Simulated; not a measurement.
# Where in k electrons pass: Al(111) with the stacking steps - + - + -

Electrons pass Al(111) with the stacking steps - + - + - along the stacking direction (PBE). Each point is one wave vector in the plane, which is kept on the way through; one spin is counted, at the Fermi level. The mesh has 18 × 18 points. The atoms stand where they were built, without relaxation.

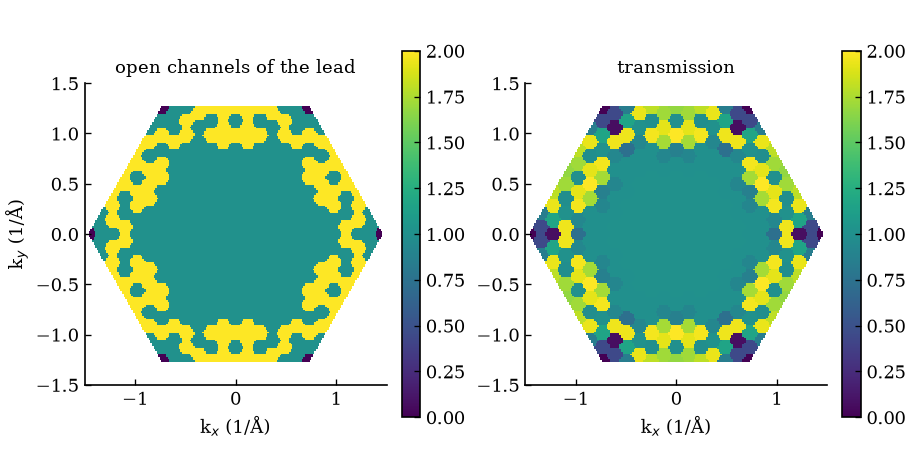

Averaged over the zone the lead offers 1.30 channels a cell and 1.2 pass, 91 %.

Values given without a source come from calculations.

Run time: 35 s on 4 threads of Arm Neoverse V1, shared host (SCF and transmission, PBE, Al, 18 atoms, k-mesh 10×10×1, cutoff 420 eV).
